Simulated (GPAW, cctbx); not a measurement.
## Bonding in Tl2IBrF6 as X-rays see it

Aim: compute the bonding part of the density of Tl2IBrF6, find which reflections carry it, and see how it biases an ordinary refinement.

The start was made by putting kin elements into a known structure type; the compound need not exist, or be stable, in this form. All numbers below are calculated.

### 1. Find the equilibrium geometry

The density hangs on the geometry, so cell and atoms are relaxed first, with the symmetry held. The cutoff is set higher than for the density because stress converges slowly with plane waves.

Settings: GPAW 26.7.0, PBE, 900 eV, 3×3×3 k-points, Fermi–Dirac width 0.05 eV, BFGS to 0.03 eV/Å.

```text
cell
1.0
     0.000000000    4.760000000    4.760000000
     4.760000000    0.000000000    4.760000000
     4.760000000    4.760000000    0.000000000
Tl I Br F
2 1 1 6
Direct
0.750000000 0.750000000 0.750000000
0.250000000 0.250000000 0.250000000
0.000000000 0.000000000 0.000000000
0.500000000 0.500000000 0.500000000
0.770900000 0.229100000 0.229100000
0.229100000 0.229100000 0.770900000
0.770900000 0.770900000 0.229100000
0.770900000 0.229100000 0.770900000
0.229100000 0.770900000 0.229100000
0.229100000 0.770900000 0.770900000
```

```console
$ OMP_NUM_THREADS=1 mpirun -n 4 gpaw python run.py > gpaw.log
```

```text
BFGS:    0      -30.671202        0.957707
BFGS:    1      -30.747897        0.909223
BFGS:    2      -31.094202        0.606138
BFGS:    3      -31.131066        0.332088
...
BFGS:    8      -31.455213        0.392460
BFGS:    9      -31.558075        0.126603
BFGS:   10      -31.569353        0.024118
cell  7.0611 7.0611 7.0611  60.00 60.00 60.00
volume 248.946 A^3, largest force 0.023 eV/A, largest stress 0.04 GPa
```

The cell moved far, while the k-mesh and basis were chosen for the start, so the final shape may be somewhat biased.

After 10 steps the volume has changed by +15.4 % and the energy by -0.898 eV; the largest stress left is 0.04 GPa. It took 3.9 min on 4 cores of AMD EPYC 7R43 64-Core Processor (Zen 3) (shared host), peak memory 2.2 GiB.

Relaxed structure: Fm-3m (no. 225), a = 9.9859 Å, b = 9.9859 Å, c = 9.9859 Å, α = 90.00°, β = 90.00°, γ = 90.00°.

```csv
atom,mult.,x,y,z
Tl1,8,1/4,1/4,3/4
I1,4,0,0,0
Br1,4,1/2,0,0
F1,24,0.2050,0,0
```

### 2. The all-electron density

X-rays see the whole electron density, so the PAW density is rebuilt with its core regions. Subtracting spherical free atoms from the same code cancels the cores and leaves the deformation density Δρ, the part due to bonding.

Settings: PBE, 550 eV, 4×4×4 k-points, Fermi–Dirac width 0.05 eV; primitive cell of 10 atoms.

```console
$ OMP_NUM_THREADS=1 mpirun -n 4 gpaw python run.py > gpaw.log
```

```text
|iter:   1|       0s |  -39.392251 | -0.71 |       |
|iter:   2|       2s |  -37.091124 | -1.66 | -0.99 |
|iter:   3|       3s |  -31.189139 | -0.50 | -1.05 |
...
|iter:   8|       9s |  -31.016003c| -5.62 | -3.08 |
|iter:   9|      10s |  -31.016005c| -6.59 | -4.14c|
|iter:  10|      11s |  -31.016006c| -7.55c| -4.74c|
```

```text
grid (80, 80, 80)  electrons 304.000  moved by bonding 2.422 e
deformation density beyond 0.5 A of the nuclei: max 0.157, min -0.140 e/A^3
atom        x       y       z   Voronoi charge  moment
Tl1    0.7500  0.7500  0.7500      0.414       0.00
Tl2    0.2500  0.2500  0.2500      0.414       0.00
I 3    0.0000  0.0000  0.0000      0.703       0.00
Br4    0.5000  0.5000  0.5000     -0.350       0.00
F 5    0.7950  0.2050  0.2050     -0.197       0.00
F 6    0.2050  0.2050  0.7950     -0.197       0.00
F 7    0.7950  0.7950  0.2050     -0.197       0.00
F 8    0.7950  0.2050  0.7950     -0.197       0.00
F 9    0.2050  0.7950  0.2050     -0.197       0.00
F 10   0.2050  0.7950  0.7950     -0.197       0.00
mean inner potential of superposed free atoms 10.470 V
total magnetic moment 0.000 muB
```

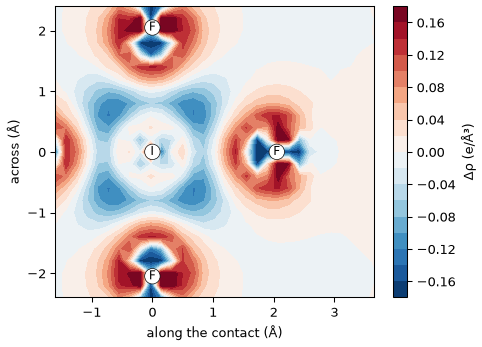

Deformation density in a plane through the shortest contact of the I atom at the origin; red gains electrons, blue loses them.

Br gains most (-0.35 e) and I loses most (+0.70 e), which isn't the order of electronegativity: valence and coordination count too, and Voronoi cells cut space at the midplane whatever the atoms' sizes. Such charges fall far short of formal ones, since overlapping free atoms already put density on their neighbours. Along the shortest contact from the I atom at the map's origin, I–F at 2.05 Å, Δρ is 0.00 e/Å³ at the midpoint and highest, +0.14, 1.37 Å from I (points within 0.5 Å of a nucleus left out): little sits at the middle, as in a polar contact, whose build-up shifts to the more electronegative atom. At the midpoints of other shortest contacts it is -0.05 (F–F, 2.90 Å) and +0.01 (Br–F, 2.95 Å) e/Å³. Point values carry grid noise of about 0.01 e/Å³. The run needed 10 iterations, 26 s.

### 3. Structure factors

The Fourier components of Δρ, added to those of the free atoms, give the static X-ray structure factors; the Mott–Bethe relation turns them into the Fourier components V of the potential that fast electrons feel.

```text
static structure factors of the conventional cell: F in electrons, V (Mott-Bethe) in volts
   h  k  l      d  |F| table  |F| free   |F| DFT   change   |V| free  |V| DFT  change %
   1  1  1  5.7654   124.561   124.488   122.297   -2.191     1.195    1.531     28.0
   0  2  0  4.9930   211.017   210.939   208.716   -2.223     0.211    0.466    120.9
   0  2  2  3.5305   853.450   853.631   851.049   -2.581     5.555    5.703      2.7
   1  3  1  3.0109    49.893    50.007    48.385   -1.621     0.340    0.408     19.9
   2  2  2  2.8827   421.009   419.714   424.676    4.962     2.242    2.052     -8.5
   0  4  0  2.4965   960.748   959.842   962.855    3.013     6.161    6.075     -1.4
   1  3  3  2.2909     5.484     5.009     6.885    1.876     0.265    0.219    -17.1
   0  4  2  2.2329   235.646   235.412   235.603    0.191     0.430    0.426     -1.0
   2  4  2  2.0384   723.258   723.513   723.220   -0.292     3.548    3.554      0.2
   3  3  3  1.9218    48.389    47.677    49.677    2.000     0.721    0.687     -4.7
   1  5  1  1.9218   124.239   123.875   126.365    2.490     1.011    0.968     -4.2
   0  4  4  1.7653   824.300   823.603   824.412    0.809     4.441    4.429     -0.3
   1  5  3  1.6879    72.612    72.580    73.479    0.899     0.480    0.468     -2.5
   2  4  4  1.6643   245.217   244.986   245.298    0.312     0.645    0.641     -0.6
```

The largest X-ray change is +4.96 e on 222, 1.2 % of |F|. For electrons V goes as (Z − F)/g², so a change of F counts against Z − F, which is small at low angle and wherever the atoms' terms cancel: |V| of 020 moves by +120.9 % (0.21 to 0.47 V) against -1.1 % in |F|. The tabulated Hartree–Fock atoms differ from the free DFT atoms by up to 1.30 e, so the choice of reference atom matters too.

### 4. The functional ladder

The same geometry is run with other functionals, to see whether the bonding signal is larger than the spread between approximations. Free atoms are LDA for LDA and PBE otherwise; meta-GGAs and hybrids keep PBE cores. Any other changed setting is in the row's label.

| run | ΔF 222 (e) | ΔF 040 (e) | ΔF 022 (e) | q(Br) (e) | moved (e) | time |
| --- | --- | --- | --- | --- | --- | --- |
| PBE | +4.962 | +3.013 | -2.581 | -0.350 | 2.422 | 26 s |
| LDA | +4.700 | +2.614 | -2.762 | -0.309 | 2.333 | 24 s |
| r2SCAN | +5.414 | +3.385 | -2.658 | -0.393 | 2.603 | 54 s |

At the base's settings ΔF(222) spans +4.700 to +5.414 e, a spread of 14 % of the PBE value; over the three listed reflections the spread is at most 26 %, so the sign holds and the size hangs on the functional. Times are from shared hosts.

### 5. Refining ordinary atoms against data with bonding

Routine crystallography fits spherical atoms. To see the bias, intensities are simulated from tabulated atoms plus the DFT change ΔF, so that bonding alone can misfit (11574 reflections of the full sphere, merged to the counts below, to 0.45 Å, 1 % proportional noise plus counting noise, assumed isotropic U as listed, Δρ smeared by the mean U) and refined with cctbx over different ranges.

```csv
range,data,R1,GooF,U Tl1 (true 0.0057),U I1 (true 0.0068),U Br1 (true 0.0079),U F1 (true 0.0121),largest shift (Å),"Δρ max, min (e/Å³)"
all data,344,0.0029,1.14,0.0057,0.0068,0.0079,0.0120,0.0010,"0.25, -0.25"
"low resolution, d > 0.84",69,0.0029,1.58,0.0058,0.0068,0.0080,0.0121,0.0007,"0.14, -0.09"
"high order, d < 0.75",254,0.0030,0.97,0.0057,0.0068,0.0079,0.0120,0.0005,"0.14, -0.25"
"occupancies free, d > 0.7",108,0.0026,1.37,0.0057,0.0068,0.0079,0.0128,0.0019,"0.15, -0.18"
```

With all data GooF is 1.14, diluted by the many high-angle data; the misfit shows at low resolution; the top residual peak lies 0.09 Å from F and 2.13 Å from I, on the atom. No U is off by more than 3 s.u. at low resolution. With Tl1 held at 1 and the scale free, the other occupancies refine to I1 1.000(0.001), Br1 1.000(0.002) and F1 1.018(0.004), on sites that are all full: they absorb part of the misfit, and only ratios to the fixed site mean anything.

### 6. Answer

Bonding moves 2.42 e in the primitive cell of Tl2IBrF6 and changes the structure factors of the conventional cell in the table above by at most 4.96 e (222, 1.2 %), and among reflections above 2 % of the strongest by up to 4.2 % (333). The shortest bond, I–F, has Δρ = 0.00 e/Å³ at its midpoint, low for a shared bond; with the charge transfer this is a polar contact. At the base's settings ΔF(222) spans +4.700 to +5.414 e, a spread of 14 % of the PBE value; over the three listed reflections the spread is at most 26 %, so the sign holds and the size hangs on the functional. With all data GooF is 1.14, diluted by the many high-angle data. Limits: static density, frozen cores, no spin–orbit coupling.

[Outputs are excerpts: Python notices, other lines and further rows are left out; steps that failed or that the build refused (PBEsol, TPSS) are not shown.]

[Logs are printed without paths, hosts, clocks, repeated set-up lines and the standing remarks that a program may print on its own settings, such as how far it seeks lower states.]
